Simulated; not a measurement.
# Density of states of ionic liquid ethylammonium Br- at 490 K

Ionic liquid ethylammonium Br- at 490 K. The cell, 144 atoms, is a snapshot of molecular dynamics with a classical force field. A revPBE calculation by the program (a plane-wave cutoff of 420 eV and the Γ point alone). The curves show what each element contributes.

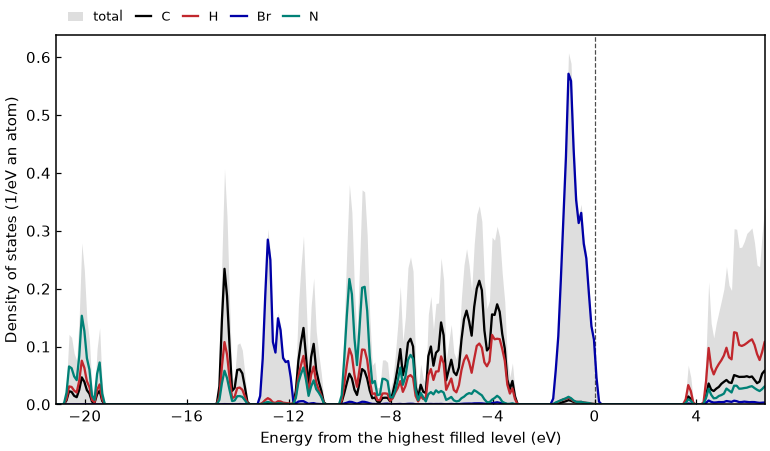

The gap between the highest filled and the lowest empty level is 3.7 eV. Only the Γ point was run; other k-points may narrow this a little. The uppermost 1.5 eV of filled states are almost all Br p. In the first eV above the gap, H s has the largest share (about 45 %). The coloured curves come from projections on atomic orbitals, which miss part of the empty states. The lone peak at 3.7 eV is a single level: the Γ point catches only the bottom of that band, and more k-points would fill the empty stretch above it. revPBE as a rule gives too small a gap. Another cell of the same composition would give somewhat different levels, above all at the edges of the gap, where single levels can stand apart from the rest.

Run time: 11 s on 4 threads of Intel Xeon Platinum 8488C (Sapphire Rapids), shared host (SCF and DOS, revPBE+D3(BJ), H8C2BrN, 144 atoms, k-mesh 1×1×1, cutoff 420 eV).
